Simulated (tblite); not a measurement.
Frequency calculation, with input and output: C₄H₁₁B₂F₃Si

System: C₄H₁₁B₂F₃Si.
Method: GFN2-xTB harmonic vibrations, gas phase (tblite 0.8.0).

It belongs to a series of runs on one base structure; here: H on B replaced by nPr.

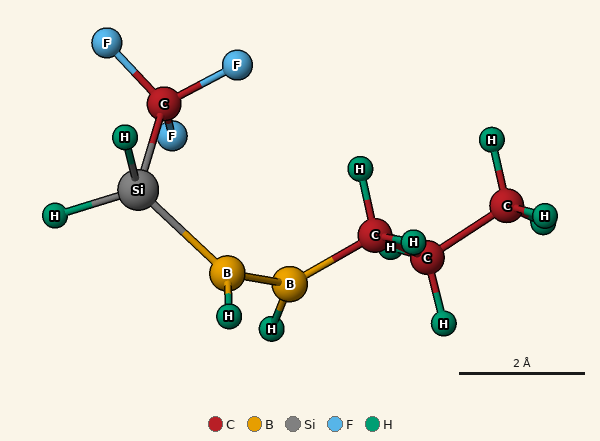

Fig. 1: The structure (ball-and-stick view, seen at a tilt).

Input
```
{"job": {"kind": "ir", "xc": "GFN2-xTB", "basis": "xTB"}, "charge": 0, "multiplicity": 1}
C      3.211841     1.081145     0.097111
C      2.268157     0.083047    -0.565423
C      1.074559    -0.248842     0.334031
B      0.003190    -1.259542    -0.255243
B     -1.288193    -1.795139     0.549418
Si    -3.006006    -0.846024     0.494706
C     -2.694970     1.008442    -0.065823
F     -3.807403     1.762979    -0.147575
F     -2.105322     1.080780    -1.282557
F     -1.861992     1.668287     0.777169
H      3.599441     0.679584     1.031873
H      4.053972     1.305095    -0.554337
H      2.691096     2.011432     0.315226
H      2.817928    -0.832058    -0.797105
H      1.905890     0.500493    -1.506863
H      1.449418    -0.605403     1.298561
H      0.552778     0.685442     0.566628
H      0.176887    -1.590545    -1.372017
H     -1.299936    -2.796889     1.162618
H     -3.755095    -0.613467     1.741853
H     -3.995159    -1.261872    -0.513318
```

The first line tells a small driver script what to run in tblite; the rest is the geometry in Å.

Hardware: 1 CPU thread, shared host.

Launch command:
```bash
OMP_NUM_THREADS=1 python <driver script> task.json out
```

The program's output
```
mode    cm-1     km/mol
  1     -11.7      0.53
  2      20.2      0.48
  3      42.8      0.05
  4      47.5      1.33
  5      79.2      1.98
  6     111.4      0.60
  7     142.0      0.72
  8     181.7      0.51
  9     207.4      2.98
 10     235.9      0.63
 11     241.6      2.47
 12     268.2      0.05
 13     369.1     41.66
 14     373.7     37.10
 15     398.9     21.24
 16     452.7      2.82
 17     458.5      6.80
 18     540.6      2.74
 19     590.7      8.64
 20     612.8     21.23
 21     644.6      5.15
 22     664.2     34.53
 23     693.0     56.38
 24     752.9    303.95
 25     776.0    221.17
 26     816.5     13.94
 27     845.2     11.13
 28     906.5      7.92
 29     942.6     15.44
 30     963.7     11.59
 31    1001.5    181.17
 32    1010.0     44.93
 33    1022.7    168.65
 34    1047.6     15.09
 35    1089.0      0.77
 36    1135.4     29.51
 37    1136.9     62.20
 38    1225.4      0.20
 39    1264.7      3.64
 40    1279.2      0.40
 41    1350.4      5.72
 42    1416.7      1.20
 43    1448.6      8.43
 44    1497.1      0.11
 45    1506.1      2.91
 46    1507.3      1.36
 47    2202.7    383.19
 48    2217.5    166.69
 49    2568.3     72.23
 50    2608.4     82.27
 51    2931.9     19.01
 52    2958.2     13.19
 53    2971.7     49.19
 54    2987.2     30.41
 55    3022.6     60.67
 56    3028.7     58.05
 57    3033.8     34.73
```

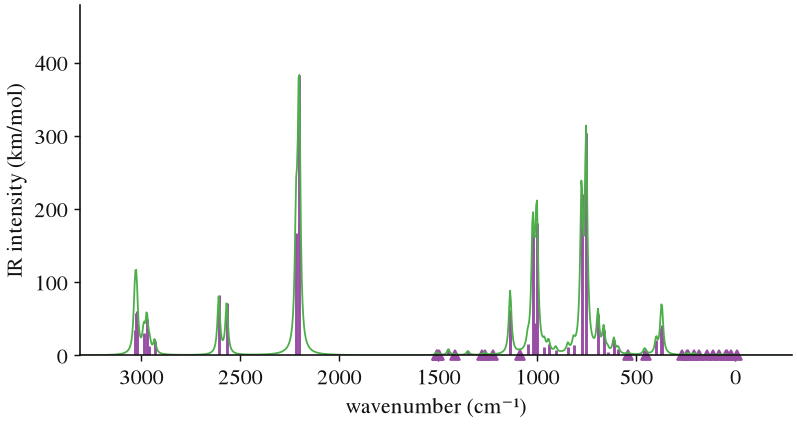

Fig. 2: Harmonic infrared spectrum, unscaled: sticks (degenerate modes added up, dark ones marked on the axis) with a Lorentzian envelope of 16 cm⁻¹ full width, scaled to the tallest stick; imaginary modes are drawn at negative wavenumbers. 57 modes from 12i to 3034 cm⁻¹, 1 imaginary beyond 8i (12i cm⁻¹): not a clean minimum; so soft a mode can be a shallow saddle, an incomplete relaxation or noise of the force constants. The strongest line is at 2203 cm⁻¹ (383 km/mol).

Summary

```json
{"quantity": "outcome", "value": "converged"}
{"quantity": "total energy", "value": "−885.2245 eV"}
{"quantity": "zero-point energy", "value": "91.2780 kcal/mol"}
{"quantity": "wall time", "value": "1.7 s"}
{"quantity": "peak memory", "value": "0.18 GiB"}
```

Hardware: one thread of Arm Neoverse N1. The machine was shared with other jobs.
